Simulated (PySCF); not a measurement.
# Single-point calculation of C3H10Si

System: C3H10Si, SMILES C[SiH](C)C.
Method: MP2/def2-TZVP, RHF (PySCF 2.14.0).

The geometry comes from this level: PBE0-D4/def2-TZVP.

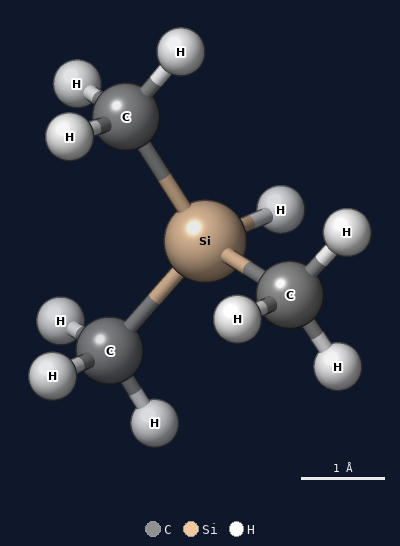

Figure 1. The structure as given in the input (ball-and-stick view, seen at a tilt). Bond lengths as drawn: C–H 1.09 Å, C–Si 1.87 Å and H–Si 1.49 Å.

## Key numbers

- outcome: converged
- total energy: −409.084861 hartree
- SCF energy: −408.443683 hartree
- correlation energy: −0.641177 hartree
- basis functions: 190
- HOMO of the SCF reference: −11.74 eV
- LUMO of the SCF reference: 3.51 eV
- hardware: 8 threads of Arm Neoverse N1, 90 GiB of memory available, host not shared
- wall time: 20 s (CPU time 2.5 min)
- peak memory: 1.3 GiB

## Input file (job.py)
```python
# C[SiH](C)C
from pyscf import gto, mp

molecule = gto.Mole()
molecule.atom = [
    ('C', (-0.956800, 1.082600, -1.038400)),
    ('Si', (-0.338800, -0.014600, 0.348900)),
    ('C', (1.239400, 0.684100, 1.077800)),
    ('C', (-0.051300, -1.756700, -0.277600)),
    ('H', (-1.888100, 0.697200, -1.460900)),
    ('H', (-1.145900, 2.098700, -0.683100)),
    ('H', (-0.221600, 1.141300, -1.845900)),
    ('H', (-1.379500, -0.059300, 1.420400)),
    ('H', (2.029000, 0.733500, 0.322800)),
    ('H', (1.601800, 0.063500, 1.901200)),
    ('H', (1.081800, 1.694100, 1.464300)),
    ('H', (-0.968800, -2.184000, -0.689800)),
    ('H', (0.706900, -1.767300, -1.065700)),
    ('H', (0.291900, -2.413100, 0.526000)),
]
molecule.max_memory = 500
molecule.verbose = 3
molecule.basis = 'def2-tzvp'
molecule.spin = 0
molecule.build()

calc0 = molecule.RHF()
calc0.conv_tol = 1e-09
calc0.kernel()

pt = mp.MP2(calc0, frozen=8).run()
energy = pt.e_tot
print('E = %.10f Eh' % energy)
```

Command:
```bash
OMP_NUM_THREADS=8 python job.py
```

## The program's output
```
converged SCF energy = -408.4436834826
E(RMP2) = -409.084860522557  E_corr = -0.641177039956658
E(SCS-RMP2) = -409.096388824945  E_corr = -0.652705342344399
E = -409.0848605226 Eh
```

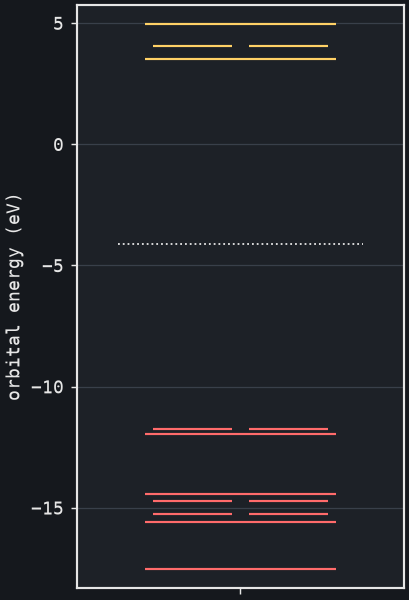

Figure 2. Orbital energies near the frontier (SCF reference); the dotted line parts filled from empty levels, and levels within 0.02 eV of each other stand side by side. Highest filled −11.74 eV, lowest empty 3.51 eV, 15.25 eV apart.
